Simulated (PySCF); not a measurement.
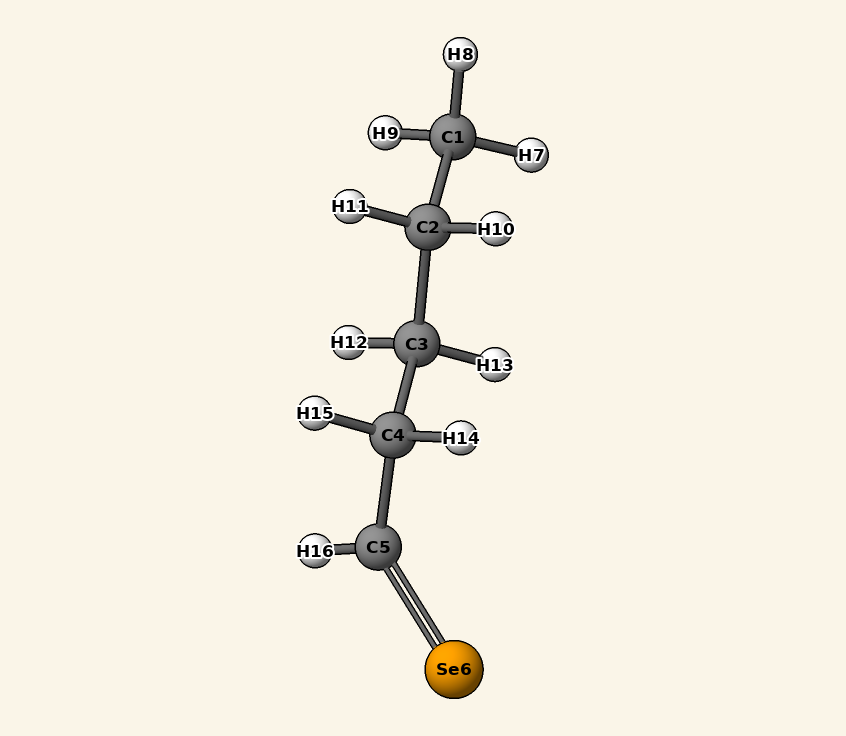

The questions are on Hirshfeld charges. Computed geometry: GFN2-xTB optimisation. No frequency run is at hand to confirm it as a minimum. Level of theory: PBE0/pcSseg-1, gas phase (PySCF 2.14.0).

Give the Hirshfeld charges atom by atom.

```
atom  value (e)
  C1      −0.12
  C2      −0.06
  C3      −0.06
  C4      −0.07
  C5      −0.01
 Se6      −0.09
  H7       0.04
  H8       0.04
  H9       0.04
 H10       0.04
 H11       0.04
 H12       0.04
 H13       0.04
 H14       0.04
 H15       0.05
 H16       0.05
```

The geometry is semi-empirical. Around Se such bond lengths and angles can be off by a tenth of an ångström or more and by several degrees, and values that hang on the shape move with them.

Run time: the PBE0/pcSseg-1 NMR shielding run behind this (16 atoms in its input) took 82 s on one thread (processor not recorded).
